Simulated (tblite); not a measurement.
# C5H6BCl3O2Zr (Zr(C5H4B(OH)2)Cl3) at GFN2-xTB

What is the solvation energy at fixed shape (ALPB, acetonitrile) of C5H6BCl3O2Zr (Zr(C5H4B(OH)2)Cl3) at GFN2-xTB? The job is set up through a Python script.

The calculation is run with tblite 0.8.0.

4 further runs of the same task are left out: 1 that didn't finish, 3 set aside as unsound or not needed.

## Step 1: Starting point

The species is C5H6BCl3O2Zr (18 atoms), meant as a singlet with charge 0. As SMILES, `OB(O)[c-]12->[Zr+]345([Cl])([Cl])([Cl])<-[cH]([cH]->3[cH]->41)[cH]->52`. The shape comes from GFN1-xTB, which is rough for such elements, and wasn't checked as a minimum. This is one conformer, not always the lowest.

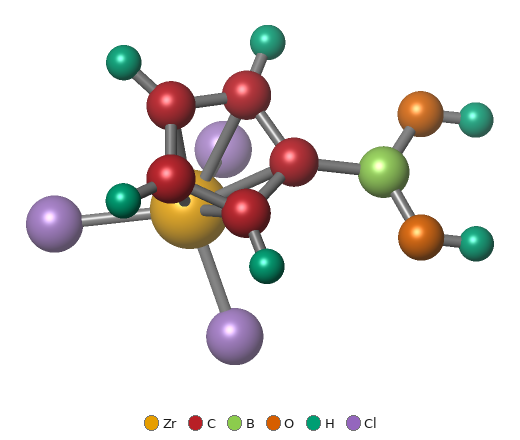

The structure, seen from a chosen angle (zirconium amber, carbon red, boron green, oxygen orange, hydrogen teal, chlorine purple).

## Step 2: A calculation of the kind “dissociation” at GFN2-xTB

File input.xyz:

```xyz
18
Zr(C5H4B(OH)2)Cl3
Zr    -0.340660     0.688460    -1.608070
C      0.125690    -0.260530     0.567130
B      0.822890    -1.635580     0.790580
O      2.186110    -1.658650     0.885760
O      0.039810    -2.749300     0.900220
C     -1.281870    -0.015080     0.523720
C     -1.495820     1.376400     0.446560
C     -0.225930     2.017000     0.451670
C      0.764950     1.017050     0.535350
H      2.618970    -2.503180     1.025460
H      0.467030    -3.597360     1.035050
H     -2.049920    -0.774970     0.642320
H     -2.457100     1.879710     0.495550
H     -0.059410     3.088980     0.506160
H      1.831420     1.181550     0.664760
Cl     1.763550     0.655710    -2.569160
Cl    -1.361360     2.445840    -2.718510
Cl    -1.348360    -1.156050    -2.574580
```

File job.py:

```python
import json
import numpy as np
from tblite.interface import Calculator
from tblite.interface import symbols_to_numbers

symbols = list(map(str, np.loadtxt("input.xyz", skiprows=2, usecols=0, dtype=str, ndmin=1)))
numbers = np.array(symbols_to_numbers(symbols))
positions = np.loadtxt("input.xyz", skiprows=2, usecols=(1, 2, 3), ndmin=2) / 0.52917721

def run(atoms, charge, uhf):
    calc = Calculator("GFN2-xTB", numbers[atoms], positions[atoms], charge=charge, uhf=uhf)
    calc.set("verbosity", 0)
    calc.add("spin-polarization", 1.0)
    return calc.singlepoint()

sp = run(list(range(len(numbers))), 0, 0)
a, b = [0, 1, 2, 3, 4, 5, 6, 7, 8, 9, 10, 11, 12, 13, 15, 16, 17], [14]  # atoms on either side of the bond
channels = [[0, 1, 0, 1], [1, 0, -1, 0]]  # charge and unpaired electrons of a, then of b
print(f"whole molecule: E = {sp.get('energy'):.8f} Eh")
print("fragment a:", " ".join(symbols[i] for i in a), "  fragment b:", " ".join(symbols[i] for i in b))
de = []
for qa, na, qb, nb in channels:
    ea, eb = run(a, qa, na).get("energy"), run(b, qb, nb).get("energy")
    de.append(float(ea + eb - sp.get("energy")))
    print(f"a({qa:+d}, {na}) + b({qb:+d}, {nb}): E(a) = {ea:.6f}, E(b) = {eb:.6f} Eh, snapping energy {de[-1] * 2625.4996:.3f} kJ/mol")
out = {k: np.asarray(sp.get(k)).tolist() for k in ("energy", "gradient", "charges", "dipole", "orbital-energies", "orbital-occupations")}
out.update(symbols=symbols, positions=(positions * 0.529177210903).tolist(), snap=de)
json.dump(out, open("results.json", "w"))
```

Launch:

```sh
$ python job.py
```

Log:

```text
whole molecule: E = -38.72450458 Eh
fragment a: Zr C B O O C C C C H H H H H Cl Cl Cl   fragment b: H
a(+0, 1) + b(+0, 1): E(a) = -38.116087, E(b) = -0.429295 Eh, snapping energy 470.286 kJ/mol
a(+1, 0) + b(-1, 0): E(a) = -37.625275, E(b) = -0.610747 Eh, snapping energy 1282.511 kJ/mol
```

Run time: 1.3 s. Hardware: 1 thread of Intel Xeon at 2.50GHz (Skylake/Cascade Lake), shared host.

## Step 3: A calculation of the kind “dissociation” at GFN2-xTB (ALPB acetonitrile)

File molecule.xyz:

```xyz
18

Zr    -0.340660     0.688460    -1.608070
C      0.125690    -0.260530     0.567130
B      0.822890    -1.635580     0.790580
O      2.186110    -1.658650     0.885760
O      0.039810    -2.749300     0.900220
C     -1.281870    -0.015080     0.523720
C     -1.495820     1.376400     0.446560
C     -0.225930     2.017000     0.451670
C      0.764950     1.017050     0.535350
H      2.618970    -2.503180     1.025460
H      0.467030    -3.597360     1.035050
H     -2.049920    -0.774970     0.642320
H     -2.457100     1.879710     0.495550
H     -0.059410     3.088980     0.506160
H      1.831420     1.181550     0.664760
Cl     1.763550     0.655710    -2.569160
Cl    -1.361360     2.445840    -2.718510
Cl    -1.348360    -1.156050    -2.574580
```

File xtb_job.py:

```python
import json
import numpy as np
from tblite.interface import Calculator
from tblite.interface import symbols_to_numbers

symbols = list(map(str, np.loadtxt("molecule.xyz", skiprows=2, usecols=0, dtype=str, ndmin=1)))
numbers = np.array(symbols_to_numbers(symbols))
positions = np.loadtxt("molecule.xyz", skiprows=2, usecols=(1, 2, 3), ndmin=2) / 0.52917721

def run(atoms, charge, uhf):
    calc = Calculator("GFN2-xTB", numbers[atoms], positions[atoms], charge=charge, uhf=uhf)
    calc.set("verbosity", 0)
    calc.add("spin-polarization", 1.0)
    calc.add("alpb-solvation", "acetonitrile")
    return calc.singlepoint()

sp = run(list(range(len(numbers))), 0, 0)
a, b = [0, 1, 2, 3, 4, 5, 6, 7, 8, 9, 10, 11, 12, 13, 14, 15, 17], [16]  # atoms on either side of the bond
channels = [[0, 1, 0, 1], [1, 0, -1, 0], [-1, 0, 1, 0]]  # charge and unpaired electrons of a, then of b
print(f"whole molecule: E = {sp.get('energy'):.8f} Eh")
print("fragment a:", " ".join(symbols[i] for i in a), "  fragment b:", " ".join(symbols[i] for i in b))
de = []
for qa, na, qb, nb in channels:
    ea, eb = run(a, qa, na).get("energy"), run(b, qb, nb).get("energy")
    de.append(float(ea + eb - sp.get("energy")))
    print(f"a({qa:+d}, {na}) + b({qb:+d}, {nb}): E(a) = {ea:.6f}, E(b) = {eb:.6f} Eh, snapping energy {de[-1] * 27.211386:.3f} eV")
out = {k: np.asarray(sp.get(k)).tolist() for k in ("energy", "gradient", "charges", "dipole", "orbital-energies", "orbital-occupations")}
out.update(symbols=symbols, positions=(positions * 0.529177210903).tolist(), snap=de)
json.dump(out, open("results.json", "w"))
```

Launch:

```sh
$ python xtb_job.py
```

Log:

```text
whole molecule: E = -38.75555087 Eh
fragment a: Zr C B O O C C C C H H H H H H Cl Cl   fragment b: Cl
a(+0, 1) + b(+0, 1): E(a) = -34.046689, E(b) = -4.489891 Eh, snapping energy 5.958 eV
a(+1, 0) + b(-1, 0): E(a) = -33.712085, E(b) = -4.881898 Eh, snapping energy 4.396 eV
a(-1, 0) + b(+1, 0): E(a) = -34.304019, E(b) = -3.904173 Eh, snapping energy 14.894 eV
```

It took 0.7 s on 1 thread of Intel Xeon at 2.50GHz (Skylake/Cascade Lake), shared host.

## Step 4: Results

Level: GFN2-xTB.

| quantity | value |
| --- | --- |
| gas phase: total energy | -38.72450 Eh |
| gas phase: dipole moment | 6.23 D |
| gas phase: HOMO energy | -11.02 eV |
| gas phase: LUMO energy | -8.40 eV |
| gas phase: HOMO–LUMO gap | 2.62 eV |
| gas phase: largest force on an atom | 0.741 eV/Å |
| ALPB, acetonitrile: total energy | -38.75555 Eh |
| ALPB, acetonitrile: dipole moment | 7.44 D |
| ALPB, acetonitrile: HOMO energy | -11.00 eV |
| ALPB, acetonitrile: LUMO energy | -8.62 eV |
| ALPB, acetonitrile: HOMO–LUMO gap | 2.38 eV |
| ALPB, acetonitrile: largest force on an atom | 1.059 eV/Å |
| energy change from gas to solvent at fixed shape | -0.845 eV |

What this shows: The solvent model (ALPB, acetonitrile) lowers the energy by 0.84 eV (−81.5 kJ/mol) at the same shape. The largest force (ALPB, acetonitrile) is 1.06 eV/Å: the shape isn't a stationary point for this species at this level. The largest force (gas phase) is 0.74 eV/Å: the shape isn't a stationary point for this species at this level. Mulliken charges (gas phase) run from -0.47 on O4 to +1.18 on Zr1.
